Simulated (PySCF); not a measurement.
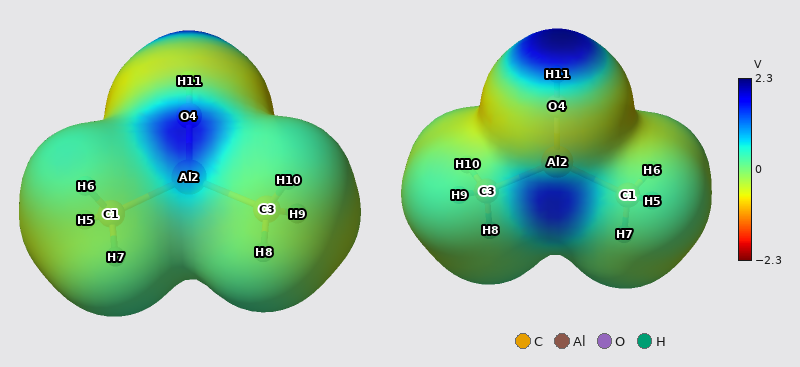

C₂H₇AlO, SMILES `C[Al](C)O`. Electrostatic potential on the surface of electron density 0.001 a.u. (back view left, front view right).

Level of theory: r2SCAN/6-31+G* (PySCF), at a geometry from GFN2-xTB. No frequency check shows the geometry to be a minimum.

### Where are the extremes of the potential on the surface?

Highest: 2.21 V, 1.1 Å from H11. Further maxima include 1.93 V, over Al2, off the plane of its three bonds (1.9 Å); 0.30 V, 1.3 Å from H5, and at like points elsewhere. Lowest: −0.77 V, 1.9 Å from O4, and at like points elsewhere. Further minima include −0.49 V, near H10 (1.86 Å), H9 (1.97 Å), H8 (1.97 Å) and C3 (2.05 Å), and at like points elsewhere. The surface is sampled at points, so like sites can differ by a few per cent and only the strongest of them is named.

Cost: the PySCF run behind this (11 atoms in its input) took 18 s of wall time on one thread of AMD EPYC 7R43 (Zen 3). The host was shared with other jobs.
